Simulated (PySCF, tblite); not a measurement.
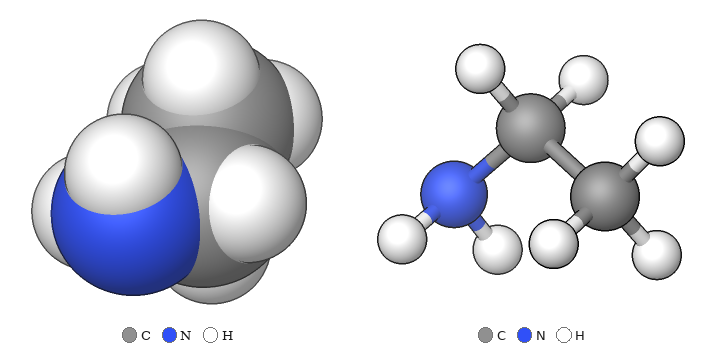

Both panels show the same species.

Computed geometry: GFN2-xTB optimisation. A GFN2-xTB frequency run at this geometry shows a minimum.

What does the picture show?

Formula C₂H₇N. SMILES: `CCN`. It has no ring. Among its groups: primary amine. The point group is Cs. Coordination: 2 C tetrahedral; 1 N trigonal pyramidal.

More results for the same structure follow; atom numbers are the same in all pictures, views and colours differ.

## Shape

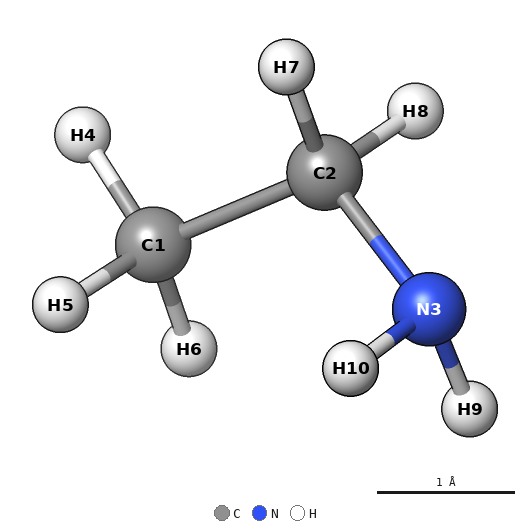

The atoms are numbered. A GFN2-xTB frequency run at this geometry shows a minimum.

What are the angles C2–C1–H4, C2–C1–H5, C1–C2–N3, C1–C2–H7, N3–C2–H7, C2–N3–H9?

```
   angle  degrees
C2–C1–H4    110.4
C2–C1–H5    110.5
C1–C2–N3    114.8
C1–C2–H7    109.5
N3–C2–H7    107.4
C2–N3–H9    110.0
```

## NMR shielding

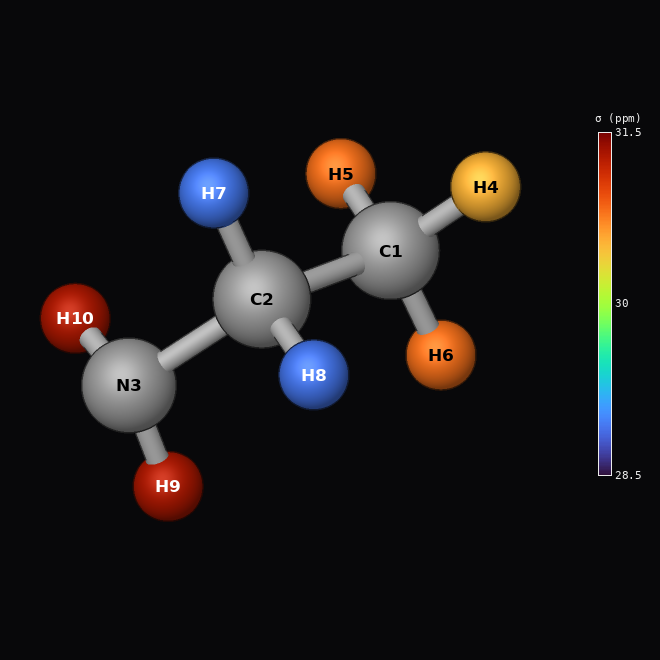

Atoms are coloured by their isotropic NMR shieldings (H only, the others grey). A GFN2-xTB frequency run at this geometry shows a minimum. Method: GIAO PBE0/pcSseg-1 NMR shielding, non-relativistic, gas phase (PySCF 2.14.0).

Question: Which H atom is the most shielded (lowest chemical shift)?

Answer: H9, H10 (31.29 ppm).

Question: Which H atom is the least shielded (highest chemical shift)?

Answer: H7, H8 (28.94 to 28.95 ppm).

Question: How wide is the range of H shifts?

Answer: 2.35 ppm.

Give the isotropic NMR shieldings of the H atoms atom by atom.

```tsv
atom	σ (ppm)
H4	30.53
H5	30.80
H6	30.81
H7	28.95
H8	28.94
H9	31.29
H10	31.29
```

## Spin–spin coupling

A GFN2-xTB frequency run at this geometry shows a minimum. Properties computed with B3LYP/pcJ-1 indirect spin-spin coupling, non-relativistic, gas phase (PySCF 2.14.0). Isotopes: 13C, 1H, 15N.

Give the spin–spin coupling constants of these pairs, with the number of bonds between them: C2/N3, N3/H9, N3/H10, C1/N3, N3/H7, N3/H8, N3/H4, N3/H6, N3/H5.

```json
{"pair": "C2, N3", "bonds apart": "1", "J (Hz)": "−3.8"}
{"pair": "N3, H9", "bonds apart": "1", "J (Hz)": "−65.9"}
{"pair": "N3, H10", "bonds apart": "1", "J (Hz)": "−65.9"}
{"pair": "C1, N3", "bonds apart": "2", "J (Hz)": "1.1"}
{"pair": "N3, H7", "bonds apart": "2", "J (Hz)": "−2.9"}
{"pair": "N3, H8", "bonds apart": "2", "J (Hz)": "−2.9"}
{"pair": "N3, H4", "bonds apart": "3", "J (Hz)": "−1.8"}
{"pair": "N3, H6", "bonds apart": "3", "J (Hz)": "−0.6"}
{"pair": "N3, H5", "bonds apart": "3", "J (Hz)": "−0.6"}
```

## Quadrupole coupling

A GFN2-xTB frequency run at this geometry shows a minimum. Electric field gradients from the ground-state density, PBE0/pcSseg-1 (PySCF 2.14.0), non-relativistic apart from any core potentials.

Give the largest field-gradient component, the quadrupole coupling constant and the asymmetry for 14N at N3 (Q = 20.44 mb), 2H at H4 (Q = 2.86 mb), 2H at H5 (Q = 2.86 mb).

```json
{"atom": "N3", "V_zz (a.u.)": "−1.171", "e²qQ/h (MHz)": "−5.62", "η": "0.10"}
{"atom": "H4", "V_zz (a.u.)": "0.318", "e²qQ/h (MHz)": "0.213", "η": "0.01"}
{"atom": "H5", "V_zz (a.u.)": "0.313", "e²qQ/h (MHz)": "0.210", "η": "0.02"}
```

Wall-clock times with 10 atoms in the input, where recorded: PBE0/pcSseg-1 NMR shielding, 4.6 s; B3LYP/pcJ-1 indirect spin-spin coupling, 7.1 s. They ran on one thread (processor not recorded). Each time covers all that its run computed.
